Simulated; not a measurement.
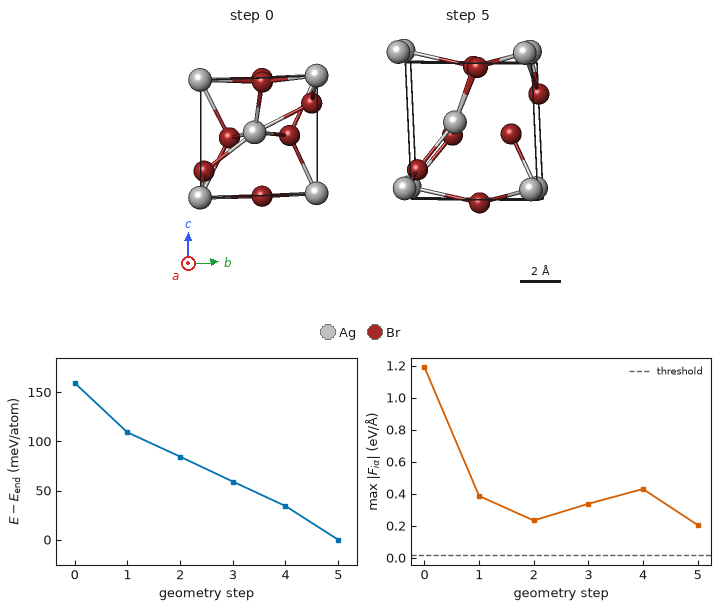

First and last geometry of a relaxation of solid AgBr₃ (built on the A15_223 type) (coarse preliminary run), with the history of the run. The picture is a ball-and-stick view of the cell of the calculation, reduced to other axes, seen along the a axis. Lengths and directions refer to the drawn axes.

Case: A15 type (Pm-3n, No. 223); cell x1, atoms moved at random (sigma 0.15 Å) and cell strained at random (1.5 %), then relaxed without symmetry.

Computed with DFT PBE, scalar-relativistic, plane waves, PAW. Settings: plane-wave cutoff 420 eV; k-point mesh 4 × 4 × 4; occupations gaussian; smearing width 0.1 eV; no spin polarisation; cell and atoms relaxed; force threshold 0.015 eV/Å; at most 120 steps.

### Read the history and describe the run.

The run was cut off at its time limit before the relaxation converged, so the last structure is only a point on the way. Over 5 geometry steps the energy falls by 160 meV per atom. The largest force component goes from 1.2 to 0.21 eV/Å. Pressure: 1.99 GPa at the start and 0.44 GPa at the end. The largest move relative to the cell is that of an Ag atom, 0.74 Å roughly along [1 −3 1]. Largest moves by element: Ag 0.74 Å, Br 0.48 Å. The volume changes by +13.5 %, with a 5.769 → 5.228 Å (−9.4 %), b 5.865 → 6.361 Å (+8.5 %), c 5.924 → 6.871 Å (+16.0 %), α 87.9° → 93.1°, β 89.0° → 90.4°, γ 89.6° → 94.9°. Some distances before and after: Ag–Br 3.266 → 4.914 Å, Ag–Br 3.234 → 4.478 Å, Ag–Br 3.303 → 4.268 Å, Ag–Br 3.441 → 4.368 Å. Bond angles that change, for instance: Br–Ag–Br 111.0° → 139.3°, Br–Ag–Br 60.2° → 86.2°, Ag–Br–Ag 98.8° → 124.2°. The space group stays P1 (No. 1).

Cost: the PBE cell relaxation behind this (8 atoms in its input) was stopped at its time limit after 4.9 min of wall time on one thread of Arm Neoverse V1, with a peak memory of 0.52 GiB. Launch command: `dft run input.yaml --threads 1 --pin off --max-ram 2560MiB --backend cpu --events-out ev --progress --plain --runs-dir out`. The host was shared, and the program was a development build.
